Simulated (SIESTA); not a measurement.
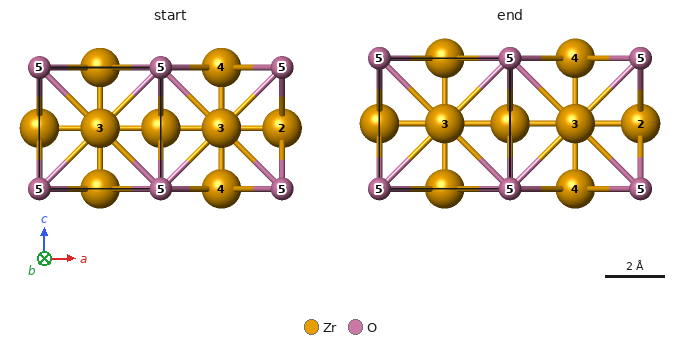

The structure of crystalline Zr$_{4}$O (a generated structure, set up in Pm-3m) before (left) and after (right) a relaxation, at one scale.

A ball-and-stick model of the cell of the calculation, repeated 2 × 1 × 1 with one cell outlined, seen along the b axis.

The run lets cell and atoms move.

These are results of Kohn-Sham DFT of a periodic cell, PBE, PseudoDojo 0.4 standard, converted to PSML in SIESTA 5.4.2, not measurements.

Input
```python
from ase.io import read
from ase.calculators.siesta import Siesta
from ase.units import Ry, GPa
from ase.optimize import BFGS
from ase.filters import FrechetCellFilter

atoms = read("Zr4O.xyz")

fdf = {
    'SCFMustConverge': False,
    'OccupationFunction': 'FD',
    'ElectronicTemperature': '0.05 eV',
    'MaxSCFIterations': '120',
    'SCF.Mixer.Method': 'Pulay',
    'SCF.Mixer.Weight': '0.25',
    'SCF.Mixer.History': '8',
    'SCF.DM.Tolerance': '5.0e-05',
    'SCF.H.Tolerance': '1.0e-03 eV',
    'WriteForces': 'true',
    'Charge.Mulliken': 'end',
}
calc = Siesta(
    label="Zr4O",
    command="siesta < PREFIX.fdf > PREFIX.out",
    pseudo_path="pseudos",
    pseudo_qualifier="",
    xc=('GGA', 'PBE'),
    basis_set="DZP",
    mesh_cutoff=800 * Ry,
    energy_shift=0.002 * Ry,
    kpts=[5, 5, 5],
    spin="non-polarized",
    fdf_arguments=fdf,
)
atoms.calc = calc

opt = BFGS(FrechetCellFilter(atoms), trajectory="relax.traj")
converged = opt.run(fmax=0.01, steps=40)
print("converged:", converged)
print("cell (A):", atoms.cell.cellpar().round(5))
print("scaled positions:")
print(atoms.get_scaled_positions().round(6))
print(f"energy = {atoms.get_potential_energy():.6f} eV")
free = atoms.get_potential_energy(force_consistent=True)
print(f"free energy = {free:.6f} eV")
print("forces (eV/A):")
print(atoms.get_forces(apply_constraint=False).round(6))
print("stress (GPa, Voigt order, tension positive):", (atoms.get_stress() / GPa).round(4))
```

Command:
```bash
python run.py
```

> Summarise the run.

The run was cut off at its time limit before the relaxation converged, so the last structure is only a point on the way. Over 2 geometry steps the energy falls by 1844 meV per atom. All forces vanish by symmetry, so only the cell relaxes. The pressure goes from 130.12 to 51.28 GPa. The atoms keep their places relative to the cell (all moves are under 0.005 Å). Cell: a = b = c 4.153 → 4.468 Å (+7.6 %). Volume +24.6 %. Some distances before and after: Zr–Zr 2.936 → 3.160 Å, O–Zr 2.936 → 3.160 Å, Zr–Zr 2.076 → 2.234 Å. The space group stays Pm-3m (No. 221). Cost: 42 min on 1 thread of AMD EPYC 7B13 (Zen 3), on a shared host, peak memory 0.85 GiB.
